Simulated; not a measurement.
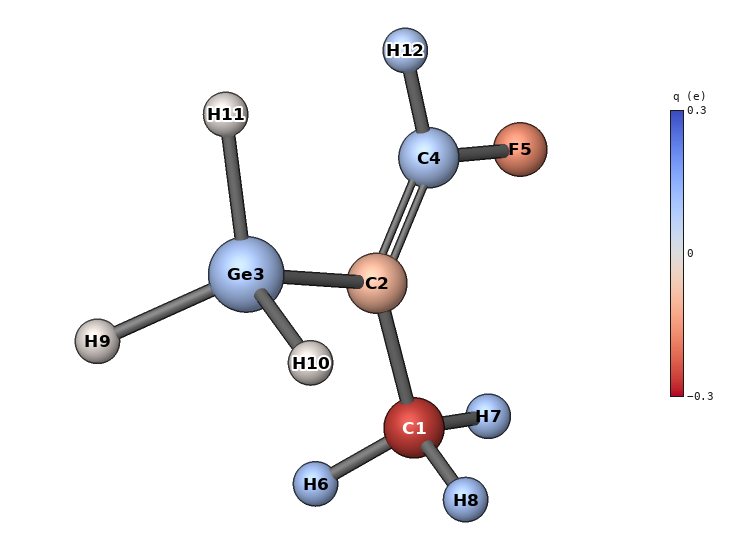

Atoms are coloured by their Mulliken charges. The geometry was computed by an optimisation with PBE0-D4/def2-TZVP. No frequency run is at hand to confirm it as a minimum. Properties computed with RKS PBE-D4/def2-TZVPP.

Question: Which atom carries the highest charge (most positive or least negative)?

Answer: H6, H7, H8 (0.10 e).

Question: And the lowest?

Answer: C1 (−0.26 e).

List the Mulliken charges.

```tsv
atom	value (e)
C1	−0.26
C2	−0.10
Ge3	0.09
C4	0.09
F5	−0.16
H6	0.10
H7	0.10
H8	0.10
H9	−0.01
H10	−0.01
H11	−0.01
H12	0.08
```

Mulliken values depend strongly on the basis set and can even reverse the polarity of a bond.

The PBE-D4/def2-TZVPP single point behind this (12 atoms in its input) took 3.1 s (wall time) on 4 threads of Arm Neoverse V1. The host was shared with other jobs. The program was a development build.
